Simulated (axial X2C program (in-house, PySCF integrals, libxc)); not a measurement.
## Relativistic diatomic calculation for TaP⁺

- system: TaP⁺. The reference is closed-shell TaP; the roots are the vertical energies to take an electron from it, which leaves states of TaP⁺. The distance is the PBE0 minimum at charge 0.
- method: EOM-IP-CCSD, two-component X2C with atomic mean-field Coulomb and Gaunt terms, Ta dyall-cv3z, P dyall-v3z (cores contracted) (axial X2C program (in-house, PySCF integrals, libxc))

## Input file
```
{"zs": [73, 15], "q": 1, "bas": ["dyall-cv3z", "dyall-v3z"], "r0": 2.28, "eom": "ip", "rq": 0, "thr": -2.0, "nmax": 95, "grid": [1, 0.96, 1.045, 0.92, 1.09, 1.15]}
```

The line is the task of a batch: nuclear charges, charge, bases, a first guess of the distance and further settings. This report covers the levels named above. The log is that of the reference distance 2.146 Å.

The run was one of a batch that the task file lists, launched with:
```bash
python <driver script> task.json out
```

## Log
```
two-component X2C + atomic mean field  HF
basis functions 231  fitting functions 1197  grid points 5079
iter        total energy     max residual
   1     -15939.844846628     5.42e-01
   2     -15939.891864842     2.40e-02
   3     -15939.892539339     2.37e-02
   4     -15939.896341979     1.64e-03
   5     -15939.896454977     1.28e-03
   6     -15939.896525160     5.63e-04
   7     -15939.896559165     3.52e-04
   8     -15939.896568763     2.55e-04
   9     -15939.896574468     1.82e-04
  10     -15939.896578676     7.58e-05
  11     -15939.896579640     1.22e-05
  12     -15939.896579705     7.93e-06
  13     -15939.896579724     5.83e-06
  14     -15939.896579736     3.77e-06
  15     -15939.896579740     2.11e-06
  16     -15939.896579742     1.21e-06
converged
one-electron -22409.06886692  Coulomb 6550.74478416  exact exchange -338.19120885  xc functional 0.00000000  nuclear repulsion 270.01353493  atomic mean-field constant -13.39482307
correlated 18  virtual 286  natural virtual 84  E(MP2) -0.580271052  MP2 remainder -0.067818518
iter   CCSD correlation   residual
   1     -0.453042002   3.62e-01
   2     -0.483435512   2.23e-01
   3     -0.489017110   6.05e-02
   4     -0.490716079   2.98e-02
   5     -0.490791361   1.29e-02
   6     -0.490941799   5.62e-03
   7     -0.490894652   3.23e-03
   8     -0.490940242   2.07e-03
   9     -0.490933890   1.49e-03
  10     -0.490926405   1.01e-03
  11     -0.490937471   5.46e-04
  12     -0.490931069   2.65e-04
  13     -0.490935596   1.46e-04
  14     -0.490934306   8.02e-05
  15     -0.490935059   4.88e-05
  16     -0.490935003   2.69e-05
  17     -0.490934846   1.34e-05
  18     -0.490935222   7.86e-06
  19     -0.490935089   4.82e-06
  20     -0.490935117   2.83e-06
  21     -0.490935108   1.86e-06
(T) -0.035057023192612335  T1 0.0447  D1 0.0825  max T2 0.102
EOM-IP-CCSD roots
2*Omega      energy/Eh   energy/eV  one-particle weight
    1       0.29103412      7.9194      0.945
    1       0.33120307      9.0125      0.932
    1       0.34169219      9.2979      0.931
    1       0.40026644     10.8918      0.001
    3       0.32792026      8.9232      0.932
    3       0.36480868      9.9270      0.006
    3       0.40404027     10.9945      0.000
    5       0.37794837     10.2845      0.000
```

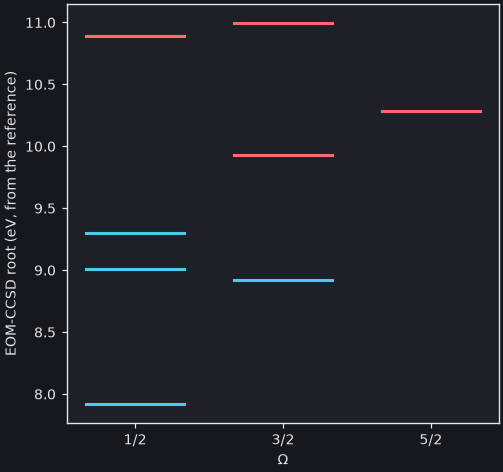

Fig. 1: EOM-CCSD roots by Ω at 2.15 Å; roots whose one-particle weight is under 0.8 have the second colour. The lowest has Ω = 1/2 and lies at 7.919 eV, with one-particle weight 0.95. 4 of the 8 roots are less well described at this level.

## Key numbers

```tsv
quantity	value
outcome	converged
HF energy of the reference TaP	−15939.89658 hartree
MP2 energy of the reference TaP	−15940.47685 hartree
CCSD energy of the reference TaP (with the MP2 share of the virtual spinors left out of the coupled-cluster step)	−15940.45533 hartree
CCSD(T) energy of the reference TaP	−15940.49039 hartree
T1 diagnostic (spinor form; for a closed shell √2 times the usual value)	0.045
hardware	1 thread of Arm Neoverse N1, 16 GiB of memory available, shared host
wall time	29 s
peak memory	1.1 GiB
```
